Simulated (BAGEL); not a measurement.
# quartet AlSiH4SO at 4 levels

Wanted: a comparison of 4 runs (UHF/3-21G, UHF/6-31G*, ROHF/def2-SVP, UHF/def2-SVP) of quartet AlSiH4SO. 

The results are computed with BAGEL 1.2.2.

31 further runs of the same task are left out: 31 set aside as unsound or not needed.

## 1. The molecule

AlSiH4SO: 8 atoms, total charge 0, spin state quartet. SMILES of the parent species: `[SiH3][O][Al][SH]`. Geometry: relaxed at PBE0-D4/def2-TZVP. This is one conformer, not always the lowest. That shape belongs to the parent species and isn't relaxed for this state.

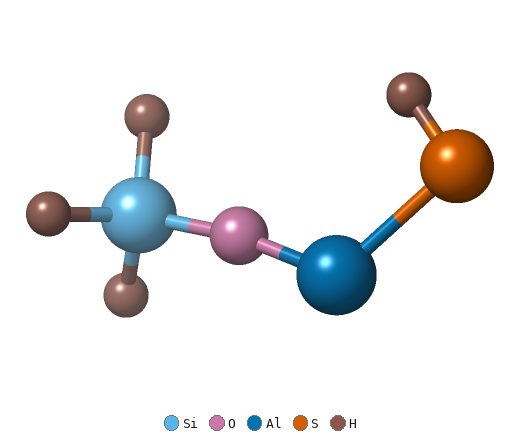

Viewed from a chosen angle; silicon blue, oxygen pink, aluminium blue, sulfur orange, hydrogen brown.

## 2. The energy at UHF/3-21G (density fitting with qzvpp-jkfit) (run 1)

hf.json reads:

```json
{ "bagel" : [

{
  "title" : "molecule",
  "basis" : "3-21g",
  "df_basis" : "qzvpp-jkfit",
  "angstrom" : true,
  "geometry" : [
    { "atom" : "Si", "xyz" : [      -0.153900,       1.473700,      -0.237300 ] },
    { "atom" : "O", "xyz" : [       0.275800,       0.039900,       0.401500 ] },
    { "atom" : "Al", "xyz" : [       0.821700,      -1.305500,       1.256700 ] },
    { "atom" : "S", "xyz" : [       0.335700,      -3.294000,       0.439800 ] },
    { "atom" : "H", "xyz" : [      -1.124000,       1.261000,      -1.343900 ] },
    { "atom" : "H", "xyz" : [      -0.788200,       2.330800,       0.799100 ] },
    { "atom" : "H", "xyz" : [       1.042900,       2.173300,      -0.774500 ] },
    { "atom" : "H", "xyz" : [      -0.317600,      -2.736300,      -0.597200 ] }
  ]
},

{ "title" : "uhf", "nopen" : 3 },

{ "title" : "print", "file" : "orbitals.molden", "orbitals" : true }

]}
```

Run with:

```
$ BAGEL_NUM_THREADS=1 BAGEL hf.json > hf.out
```

The log of the run:

```text
* using 1 threads per process

  ===============================================================
  ===============================================================

  *** Geometry ***

  { "atom" : "Si", "xyz" : [     -0.290829,      2.784889,     -0.448432 ] },
  { "atom" : "O", "xyz" : [      0.521186,      0.075400,      0.758725 ] },
  { "atom" : "Al", "xyz" : [      1.552788,     -2.467037,      2.374819 ] },
  { "atom" : "S", "xyz" : [      0.634381,     -6.224758,      0.831102 ] },
  { "atom" : "H", "xyz" : [     -2.124052,      2.382945,     -2.539603 ] },
  { "atom" : "H", "xyz" : [     -1.489482,      4.404574,      1.510080 ] },
  { "atom" : "H", "xyz" : [      1.970795,      4.106942,     -1.463593 ] },
  { "atom" : "H", "xyz" : [     -0.600177,     -5.170858,     -1.128544 ] },

  Number of auxiliary basis functions:      533

  Since a DF basis is specified, we compute 2- and 3-index integrals:
    o Being stored without compression. Storage requirement is 0.013 GB

  Number of basis functions:       56
  Number of electrons      :       55

    * METHOD: MOLECULE                             0.18

  *** Open-shell HF ***

  === Nuclear Repulsion ===
   235.6961669226

      * DIIS with orbital gradients will be used.

  === UHF iteration (3-21g) ===
      0      -1000.04241178          0.05037291           0.11
      1      -1000.16208842          0.04086605           0.11
      2      -1000.21727420          0.02941418           0.11
      3      -1000.26471180          0.00172341           0.10
      4      -1000.26614940          0.00053375           0.10
      5      -1000.26637400          0.00016498           0.11
      6      -1000.26640558          0.00003989           0.10
      7      -1000.26640923          0.00001242           0.10
      8      -1000.26640997          0.00000539           0.11
      9      -1000.26641023          0.00000239           0.11
     10      -1000.26641029          0.00000115           0.11
     11      -1000.26641031          0.00000048           0.11
     12      -1000.26641032          0.00000017           0.10
     13      -1000.26641032          0.00000009           0.10
     14      -1000.26641032          0.00000005           0.10
     15      -1000.26641032          0.00000003           0.12
     16      -1000.26641032          0.00000002           0.10
     17      -1000.26641032          0.00000002           0.09
     18      -1000.26641032          0.00000001           0.10
     19      -1000.26641032          0.00000001           0.10
    * SCF iteration converged.

    * S^2 (UHF) is 3.7556

    * Permanent dipole moment:
           (    0.502266,     1.481072,     0.825408) a.u.

    * METHOD: UHF                                  2.21

    * METHOD: PRINT                                0.00

  ===============================================================
```

It took 2.8 s on 1 thread of Intel Xeon 6975P-C (Granite Rapids), shared host; peak memory 0.099 GiB.

## 3. The energy at UHF/6-31G(d) (density fitting with qzvpp-jkfit, spherical functions) (run 2)

calc.json reads:

```json
{ "bagel" : [

{
  "title" : "molecule",
  "basis" : "6-31gs.json",
  "df_basis" : "qzvpp-jkfit",
  "angstrom" : true,
  "geometry" : [
    { "atom" : "Si", "xyz" : [   -0.153900,    1.473700,   -0.237300 ] },
    { "atom" : "O", "xyz" : [    0.275800,    0.039900,    0.401500 ] },
    { "atom" : "Al", "xyz" : [    0.821700,   -1.305500,    1.256700 ] },
    { "atom" : "S", "xyz" : [    0.335700,   -3.294000,    0.439800 ] },
    { "atom" : "H", "xyz" : [   -1.124000,    1.261000,   -1.343900 ] },
    { "atom" : "H", "xyz" : [   -0.788200,    2.330800,    0.799100 ] },
    { "atom" : "H", "xyz" : [    1.042900,    2.173300,   -0.774500 ] },
    { "atom" : "H", "xyz" : [   -0.317600,   -2.736300,   -0.597200 ] }
  ]
},
{ "title" : "uhf", "nopen" : 3 },
{ "title" : "print", "file" : "orbitals.molden", "orbitals" : true }

]}
```

The basis set 6-31G* is read from a file made from the Basis Set Exchange's data (not shown).

Run with:

```
$ BAGEL_NUM_THREADS=1 BAGEL calc.json > calc.out
```

The log of the run:

```text
* using 1 threads per process

  ===============================================================
  ===============================================================

  *** Geometry ***

  { "atom" : "Si", "xyz" : [     -0.290829,      2.784889,     -0.448432 ] },
  { "atom" : "O", "xyz" : [      0.521186,      0.075400,      0.758725 ] },
  { "atom" : "Al", "xyz" : [      1.552788,     -2.467037,      2.374819 ] },
  { "atom" : "S", "xyz" : [      0.634381,     -6.224758,      0.831102 ] },
  { "atom" : "H", "xyz" : [     -2.124052,      2.382945,     -2.539603 ] },
  { "atom" : "H", "xyz" : [     -1.489482,      4.404574,      1.510080 ] },
  { "atom" : "H", "xyz" : [      1.970795,      4.106942,     -1.463593 ] },
  { "atom" : "H", "xyz" : [     -0.600177,     -5.170858,     -1.128544 ] },

  Number of auxiliary basis functions:      533

  Since a DF basis is specified, we compute 2- and 3-index integrals:
    o Being stored without compression. Storage requirement is 0.025 GB

  Number of basis functions:       76
  Number of electrons      :       55

    * METHOD: MOLECULE                             0.29

  *** Open-shell HF ***

  === Nuclear Repulsion ===
   235.6961669226

      * DIIS with orbital gradients will be used.

  === UHF iteration (6-31gs.json) ===
      0      -1005.15264881          0.04546053           0.16
      1      -1005.29986634          0.03905467           0.16
      2      -1005.38271768          0.02806650           0.15
      3      -1005.46734140          0.00161356           0.16
      4      -1005.46933773          0.00047486           0.15
      5      -1005.46960005          0.00016172           0.20
      6      -1005.46964696          0.00004227           0.18
      7      -1005.46965215          0.00001183           0.18
      8      -1005.46965288          0.00000354           0.23
      9      -1005.46965301          0.00000197           0.19
     10      -1005.46965303          0.00000088           0.19
     11      -1005.46965305          0.00000049           0.19
     12      -1005.46965305          0.00000024           0.18
     13      -1005.46965306          0.00000012           0.19
     14      -1005.46965306          0.00000009           0.18
     15      -1005.46965306          0.00000007           0.19
     16      -1005.46965306          0.00000005           0.21
     17      -1005.46965306          0.00000003           0.19
     18      -1005.46965306          0.00000001           0.19
     19      -1005.46965306          0.00000001           0.20
    * SCF iteration converged.

    * S^2 (UHF) is 3.7614

    * Permanent dipole moment:
           (    0.522332,     1.765365,     0.866914) a.u.

    * METHOD: UHF                                  3.85

    * METHOD: PRINT                                0.01

  ===============================================================
```

Wall time 4.8 s (1 thread of Intel Xeon 6975P-C (Granite Rapids), shared host); peak memory 0.13 GiB.

Run 3 isn't shown in full; the table further down has it.

## 4. A single-point energy at UHF/def2-SVP (density fitting with qzvpp-jkfit) (run 4)

job.json reads:

```json
{ "bagel": [

{
  "title": "molecule",
  "basis": "svp",
  "df_basis": "qzvpp-jkfit",
  "angstrom": true,
  "geometry": [
    { "atom": "Si", "xyz": [      -0.153900,       1.473700,      -0.237300 ] },
    { "atom": "O", "xyz": [       0.275800,       0.039900,       0.401500 ] },
    { "atom": "Al", "xyz": [       0.821700,      -1.305500,       1.256700 ] },
    { "atom": "S", "xyz": [       0.335700,      -3.294000,       0.439800 ] },
    { "atom": "H", "xyz": [      -1.124000,       1.261000,      -1.343900 ] },
    { "atom": "H", "xyz": [      -0.788200,       2.330800,       0.799100 ] },
    { "atom": "H", "xyz": [       1.042900,       2.173300,      -0.774500 ] },
    { "atom": "H", "xyz": [      -0.317600,      -2.736300,      -0.597200 ] }
  ]
},

{ "title": "uhf", "nopen": 3 },

{ "title": "print", "file": "orbitals.molden", "orbitals": true }

]}
```

Run with:

```
$ BAGEL_NUM_THREADS=1 BAGEL job.json > job.out
```

The log of the run:

```text
* using 1 threads per process

  ===============================================================
  ===============================================================

  *** Geometry ***

  { "atom" : "Si", "xyz" : [     -0.290829,      2.784889,     -0.448432 ] },
  { "atom" : "O", "xyz" : [      0.521186,      0.075400,      0.758725 ] },
  { "atom" : "Al", "xyz" : [      1.552788,     -2.467037,      2.374819 ] },
  { "atom" : "S", "xyz" : [      0.634381,     -6.224758,      0.831102 ] },
  { "atom" : "H", "xyz" : [     -2.124052,      2.382945,     -2.539603 ] },
  { "atom" : "H", "xyz" : [     -1.489482,      4.404574,      1.510080 ] },
  { "atom" : "H", "xyz" : [      1.970795,      4.106942,     -1.463593 ] },
  { "atom" : "H", "xyz" : [     -0.600177,     -5.170858,     -1.128544 ] },

  Number of auxiliary basis functions:      533

  Since a DF basis is specified, we compute 2- and 3-index integrals:
    o Being stored without compression. Storage requirement is 0.033 GB

  Number of basis functions:       88
  Number of electrons      :       55

    * METHOD: MOLECULE                             0.23

  *** Open-shell HF ***

  === Nuclear Repulsion ===
   235.6961669226

      * DIIS with orbital gradients will be used.

  === UHF iteration (svp) ===
      0      -1004.90200089          0.03627278           0.16
      1      -1005.04271721          0.02994433           0.15
      2      -1005.10885203          0.02115840           0.16
      3      -1005.17338238          0.00120322           0.18
      4      -1005.17478298          0.00035056           0.16
      5      -1005.17496714          0.00013555           0.15
      6      -1005.17501317          0.00005578           0.18
      7      -1005.17502271          0.00002946           0.20
      8      -1005.17502602          0.00001454           0.20
      9      -1005.17502678          0.00000796           0.22
     10      -1005.17502695          0.00000560           0.20
     11      -1005.17502703          0.00000401           0.20
     12      -1005.17502708          0.00000300           0.18
     13      -1005.17502712          0.00000149           0.17
     14      -1005.17502713          0.00000064           0.16
     15      -1005.17502714          0.00000038           0.17
     16      -1005.17502714          0.00000026           0.18
     17      -1005.17502714          0.00000015           0.17
     18      -1005.17502714          0.00000007           0.15
     19      -1005.17502714          0.00000005           0.15
     20      -1005.17502714          0.00000004           0.17
     21      -1005.17502714          0.00000003           0.15
     22      -1005.17502714          0.00000002           0.16
     23      -1005.17502714          0.00000002           0.16
     24      -1005.17502714          0.00000001           0.16
    * SCF iteration converged.

    * S^2 (UHF) is 3.7613

    * Permanent dipole moment:
           (    0.515701,     1.772546,     0.853002) a.u.

    * METHOD: UHF                                  4.49

    * METHOD: PRINT                                0.01

  ===============================================================
```

Run time: 5.1 s. Hardware: 1 thread of Intel Xeon 6975P-C (Granite Rapids), shared host; peak memory 0.14 GiB.

## 5. Overview of the runs

```tsv
run	level	energy (Eh)	dipole moment (D)	⟨S²⟩	wall time
1	UHF/3-21G (density fitting with qzvpp-jkfit)	-1000.266410	4.49	3.756	2.8 s
2	UHF/6-31G* (density fitting with qzvpp-jkfit, spherical functions)	-1005.469653	5.17	3.761	4.8 s
3	ROHF/def2-SVP (density fitting with qzvpp-jkfit)	-1005.169781	5.17	3.750	5.7 s
4	UHF/def2-SVP (density fitting with qzvpp-jkfit)	-1005.175027	5.17	3.761	5.1 s
```

## 6. Outcome

```
            quantity           value
 run 4: total energy  -1005.17503 Eh
run 4: dipole moment          5.17 D
         run 4: ⟨S²⟩           3.761
```

The dipole moment (its size) runs from 4.49 D (UHF/3-21G) to 5.17 D (UHF/6-31G*). All runs together took 18 s, the longest 5.7 s.
